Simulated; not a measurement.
# Bands of GaS along high-symmetry lines

A single layer of GaS with a hexagonal cell, 4.6 Å from its lowest to its highest nuclei, a = 3.592 Å in the plane. The bands below were taken from a PBE calculation by the program (a plane-wave cutoff of 420 eV and 6 × 6 × 1 k-points). Dots are the computed points. Zero is the top of the valence band.

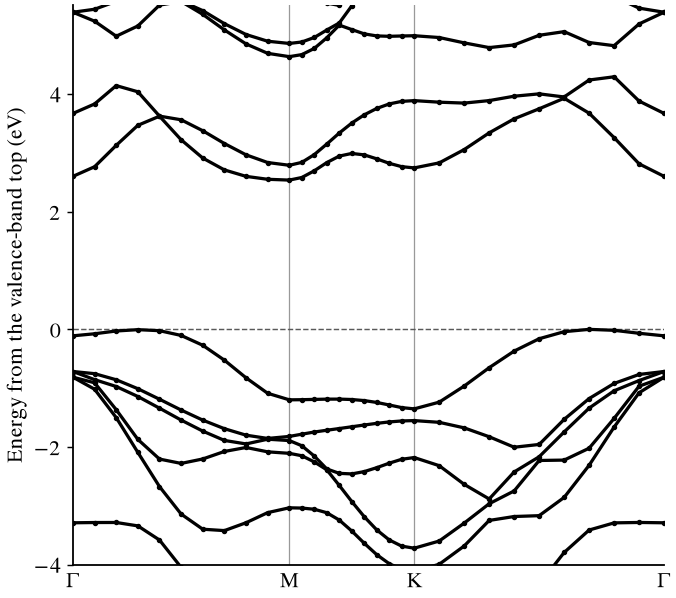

**Where on the path does the valence band peak?** Between Γ and K (about 30 % of the way from Γ). Another maximum, between Γ and M (about 30 % of the way from Γ), lies only 5 meV lower.

**Where does the lowest empty state lie?** At M.

**Is the gap on this path direct, and how large is it?** Indirect, 2.54 eV; the smallest vertical gap is 2.71 eV.

Gaps from PBE tend to fall short of measured ones, often by a third or more.

Cost of the run (SCF and bands, PBE, GaS, 4 atoms, k-mesh 6×6×1, cutoff 420 eV): 4.4 s of wall time on 4 threads of Arm Neoverse V2, shared host.
